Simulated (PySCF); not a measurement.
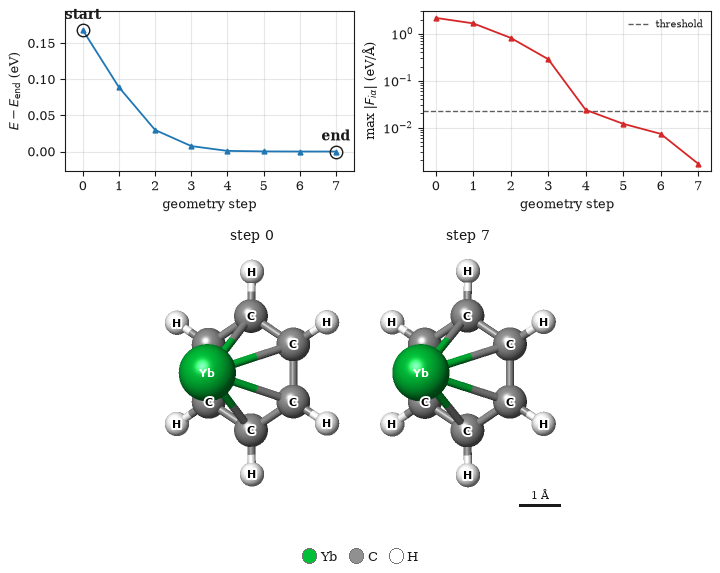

First and last geometry of a relaxation of C6H6Yb (charge +3), with the history of the run. Style: ball-and-stick. Shown at a tilt.

The calculation used RKS PBE0, Yb lcecp-1-SVP with ECP59, C def2-SVP, H def2-SVP; non-relativistic Hamiltonian with scalar-relativistic core potentials; density fitting (PySCF 2.14.0).

Input
```
mol = gto.M(atom='''
Yb     0.00000     0.00000    -0.64717
C      1.41000    -0.00000     1.43843
C      0.70500     1.22110     1.43843
C     -0.70500     1.22110     1.43843
C     -1.41000     0.00000     1.43843
C     -0.70500    -1.22110     1.43843
C      0.70500    -1.22110     1.43843
H      2.50002    -0.00000     1.48843
H      1.25001     2.16508     1.48843
H     -1.25001     2.16508     1.48843
H     -2.50002     0.00000     1.48843
H     -1.25001    -2.16508     1.48843
H      1.25001    -2.16508     1.48843''',
    basis={'Yb': 'lcecp-1-SVP', 'C': 'def2-SVP', 'H': 'def2-SVP'},
    ecp={'Yb': 'lcecp-1-SVP'},
    charge=3, spin=0)
mf = dft.RKS(mol, xc='PBE0')
mf.grids.atom_grid = (50, 194)  # f atoms: at least (60, 302), unpruned
mf = mf.density_fit()  # Yb AutoAux, C def2-universal-JKFIT, H def2-universal-JKFIT
mf.conv_tol = 1e-08; mf.max_cycle = 55
mf.kernel(dm0)
# quasi-Newton relaxation in Cartesian coordinates to a largest gradient under 0.00045 Eh/bohr, steps kept in the point group
```

Launched with:
```bash
OMP_NUM_THREADS=4 python run.py
```

Question: Did the run converge, and what did it change?

Answer: It converged. Yb1 moves most after the best rigid fit: 0.12 Å. By element the largest moves are Yb 0.12 Å, C 0.02 Å, H 0.02 Å. Near-neighbour distances that change, for instance: Yb1–C2 2.518 → 2.638 Å, C2–H8 1.091 → 1.102 Å, C2–C3 1.410 → 1.418 Å. Among the angles between lasting bonds that change: C2–Yb1–C5 68.1° → 65.0°, Yb1–C3–H9 126.7° → 124.0°, C2–Yb1–C4 58.0° → 55.5°. Over 7 geometry steps the energy falls by 0.168 eV. The largest force component goes from 2.2 to 0.0017 eV/Å.

| step | E − E(0), eV | largest force component, eV/Å |
| --- | --- | --- |
| 0 | 0.0000 | 2.1689 |
| 1 | -0.0792 | 1.6568 |
| 2 | -0.1383 | 0.8137 |
| 3 | -0.1606 | 0.2864 |
| 4 | -0.1673 | 0.0239 |
| 5 | -0.1680 | 0.0121 |
| 6 | -0.1682 | 0.0074 |
| 7 | -0.1682 | 0.0017 |

Timing: the PySCF run behind this (13 atoms in its input) took 84 s on 4 threads of AMD EPYC 7571. The host was shared with other jobs, which can slow a run.
